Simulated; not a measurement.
A series of calculations on SiNH5 and related structures

### Relaxation

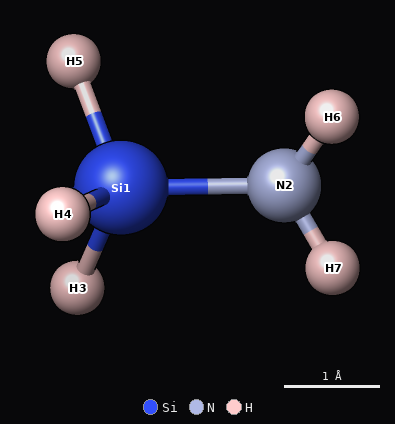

This is the input geometry for a relaxation of SiNH5. The picture is a ball-and-stick view, seen at a tilt.

Computed with RKS PBE0-D4/def2-TZVP.

Input
```yaml
crystal:
  periodic: [false, false, false]
  atoms:
    - {symbol: Si, position_ang: [-1.642736, -0.043079, 0.853795]}
    - {symbol: N, position_ang: [-0.483235, -1.237862, 1.282430]}
    - {symbol: H, position_ang: [-2.979310, -0.691865, 0.859948]}
    - {symbol: H, position_ang: [-1.715207, 1.151504, 1.747757]}
    - {symbol: H, position_ang: [-1.320822, 0.454329, -0.510294]}
    - {symbol: H, position_ang: [0.498697, -1.018223, 1.230433]}
    - {symbol: H, position_ang: [-0.671698, -1.855488, 2.055430]}
basis:
  gaussian: {orbitals: def2-TZVP}
hamiltonian: {xc: pbe0, dispersion: d4}
relax: {f_tol: 0.005, max_steps: 200}
```

Command:
```bash
dft run in.yaml --threads 4 --pin off --events-out ev --progress --plain --max-ram 9574MiB
```

Q: What does the optimiser find from here?

A: The largest moves after the best rigid fit, 0.054 Å, are those of H6 and H7. By element the largest moves are H 0.054 Å, N 0.008 Å, Si 0.005 Å. The energy falls by 0.06 kJ/mol in 5 accepted moves (6 points after the start). Largest force component: 0.057 eV/Å at the start, 0.0013 eV/Å at the end. The line search rejected the trial step at point 4 of the run, counted from 0. Cost: 3.9 s on 4 threads of Arm Neoverse V2, on a shared host.

Step by step:

| step | E − E(0), kJ/mol | largest force component, eV/Å | note |
| --- | --- | --- | --- |
| 0 | 0.00 | 0.0570 |  |
| 1 | -0.02 | 0.0161 |  |
| 2 | -0.04 | 0.0201 |  |
| 3 | -0.05 | 0.0089 |  |
| 4 | 0.34 | 0.4656 | rejected |
| 5 | -0.06 | 0.0008 |  |
| 6 | -0.06 | 0.0013 |  |

Final geometry:

```xyz
7

Si   -1.6472   -0.0444    0.8543
N    -0.4896   -1.2410    1.2866
H    -2.9859   -0.6886    0.8397
H    -1.7339    1.1395    1.7616
H    -1.2980    0.4605   -0.4987
H     0.4928   -1.0437    1.1835
H    -0.6525   -1.8230    2.0925
```

The end point in the same view:

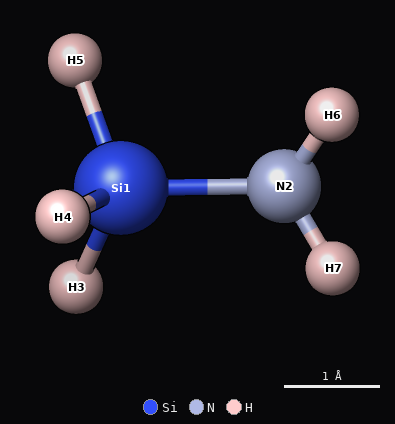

### Relaxation

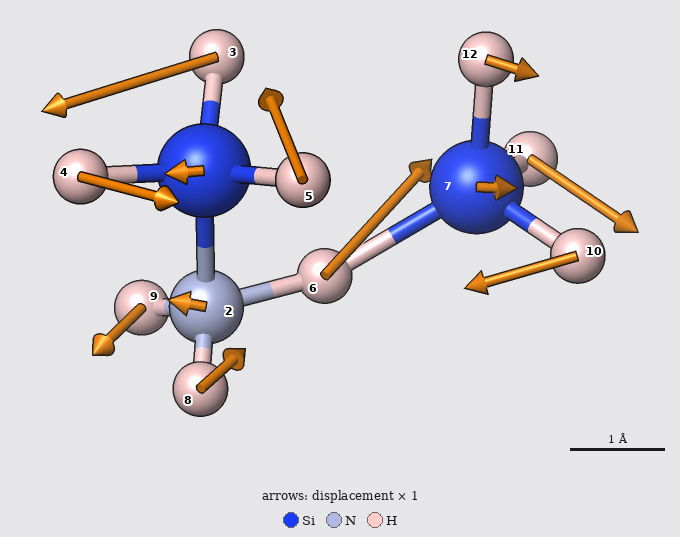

A relaxation of Si2NH9 (started from a transition state, displaced along its imaginary mode). The starting structure is drawn; orange arrows show the displacements, at their true length. The two geometries are superimposed by the best rigid fit.

The picture is a ball-and-stick view, seen at a tilt.

Theory: RKS PBE0-D4/def2-TZVP. Set-up: force threshold 0.005 eV/Å; at most 200 steps.

Q: What did the optimiser do to the structure, and how much energy did it gain?

A: The atom that moves furthest after the best rigid fit is an H atom (2.11 Å). By element the largest moves are H 2.11 Å, Si 0.46 Å, N 0.44 Å. Near-neighbour distances that change, for instance: H–N 1.361 → 3.602 Å, Si–Si 3.244 → 4.119 Å, H–Si 1.890 → 1.483 Å, N–Si 1.796 → 1.719 Å. Bond angles that change, for instance: N–Si–H 102.8° → 116.1°, H–Si–H 100.4° → 109.3°, H–Si–H 101.2° → 109.6°. After 101 geometry steps the energy has fallen by 1.636 eV. The largest force component goes from 1.3 to 0.0028 eV/Å. The forces were under the threshold at step 56 (counted from 0), but the run went on from there. The run took 2.5 min on 4 threads of Arm Neoverse V2, on a shared host.

### Reaction

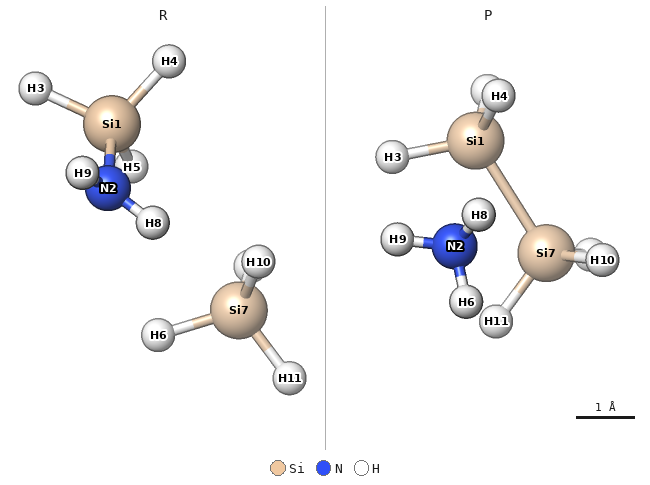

Reactant (R) and product (P) of one elementary step of Si2NH9. The picture is a ball-and-stick view, seen from a free direction.

Stationary points at PBE0-D4/def2-TZVP, single-point energies with CCSD(T)/CBS, SPW92 (LDA), r2SCAN0-D4, B2PLYP, B3LYP-D4, wB97M-V (def2-TZVPP where no basis is named). The energies are electronic, without zero-point or thermal terms, and both ends are the relaxed geometries reached downhill from the saddle, with any fragments still in contact. CCSD(T)/CBS stands for a frozen-core estimate: MP2 correlation extrapolated from def2-TZVPP and def2-QZVPP, CCSD(T) minus MP2 from the smaller set.

R:
```xyz
12

Si   -1.6249    0.0479    0.8869
N    -0.5104   -1.1878    1.3187
H    -2.9883   -0.5407    0.9339
H    -1.6263    1.2631    1.7556
H    -1.3099    0.5016   -0.4939
H     1.0148   -0.7489   -1.9149
Si    1.6539    0.5408   -1.5565
H     0.4789   -1.0131    1.2424
H    -0.7097   -1.7800    2.1087
H     1.7043    0.6698   -0.0755
H     3.0413    0.5762   -2.0856
H     0.8764    1.6713   -2.1200
```

P:
```xyz
12

Si   -1.3068    0.8676   -0.0097
N     0.4695   -1.5054    0.9356
H    -2.0824   -0.3643   -0.3156
H    -1.1651    0.9955    1.4655
H    -2.1265    2.0264   -0.4725
H     1.3113   -1.9481    0.5879
Si    0.7782    0.8416   -1.0637
H     0.6307   -1.2661    1.9062
H    -0.2690   -2.1978    0.9115
H     1.8846    0.9628   -0.0771
H     0.9675   -0.4013   -1.8582
H     0.9083    1.9893   -2.0101
```

Predict the saddle point between them and the barrier.

Answer. Counted by bonded pieces, R holds SiH₄ + SiH₅N and P holds NH₃ + Si₂H₆. From R over the saddle to P, bonds form: Si1–Si7 (4.12 → 3.04 → 2.34 Å), N2–H6 (3.60 → 1.10 → 1.01 Å). Bonds break: Si1–N2 (1.72 → 1.87 → 3.11 Å), H6–Si7 (1.48 → 2.20 → 3.29 Å). The saddle has one imaginary mode, 342i cm⁻¹. The end P keeps a soft imaginary mode of 20i cm⁻¹, so it isn't quite a minimum. With CCSD(T)/CBS the barrier is 2.23 eV from R and 1.91 eV from P, and P lies 0.33 eV above R.

```tsv
level	barrier from R (eV)	barrier from P (eV)	P less R (eV)
CCSD(T)/CBS	2.23	1.91	0.33
SPW92 (LDA)	1.44	1.34	0.09
r2SCAN0-D4	2.08	1.81	0.26
B2PLYP	2.26	1.89	0.37
B3LYP-D4	2.12	1.81	0.31
wB97M-V	2.15	1.83	0.32
```

Against CCSD(T)/CBS, B2PLYP comes closest on the barrier from R (+0.03 eV) and SPW92 (LDA) misses most (−0.79 eV).

Saddle geometry:

```xyz
12

Si   -1.2235    0.2698    0.5205
N    -0.0766   -1.0723    1.1348
H    -1.8202   -0.0681   -0.7826
H    -2.2886    0.0392    1.5538
H    -0.7127    1.6331    0.7492
H     0.6641   -0.8452    0.3521
Si    1.1876    0.5020   -1.3091
H     0.2869   -0.9147    2.0731
H    -0.4607   -2.0145    1.0788
H     2.3577    1.3562   -0.8956
H     1.7599   -0.3606   -2.4034
H     0.3262    1.4754   -2.0719
```

The saddle point in the same view, with dashed sticks for the bonds that form or break:

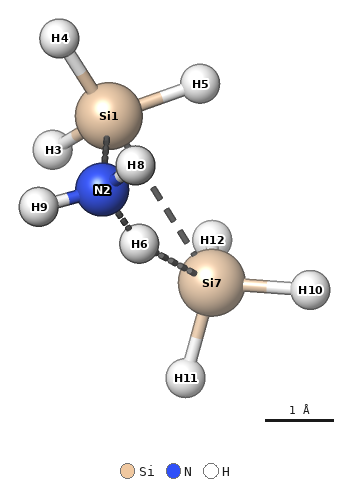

Limits of the set-up: the start holds two separate molecules, 2.5 Å apart at their closest, whose relative position is a soft coordinate.
